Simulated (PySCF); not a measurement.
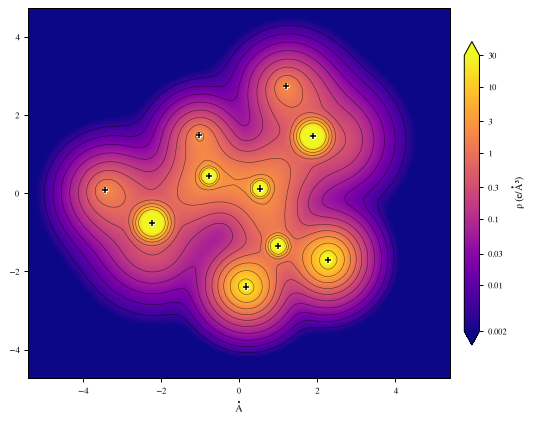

The electron density on a plane through atoms (crosses mark nuclei in the plane).

Level of theory: wB97X-D/def2-SVPD, SCF density, gas phase (PySCF 2.14.0).

Candidates:
A. C2H4CuNS (SMILES C[N+]#[C-]->[Cu][SH])
B. C2H7BF2Si2 (SMILES FB(F)/C([SiH3])=C\[SiH3])

Q: Which system is this?

A: Candidate B: C2H7BF2Si2 on the plane of atoms C4, C6 and H11, which holds F, B, C, Si and H. B–F (1.32 Å): ρ at the midpoint is about 2.2 e/Å³. C–C (1.35 Å): the density is about 2.2 e/Å³ at the midpoint.

Time and hardware: of two timed runs behind this (TDDFT wB97X-D/def2-SVPD), the shorter took 27 s of wall time and the longer 44 s, on one thread of Arm Neoverse V1 or Arm Neoverse V2. Shared hosts.
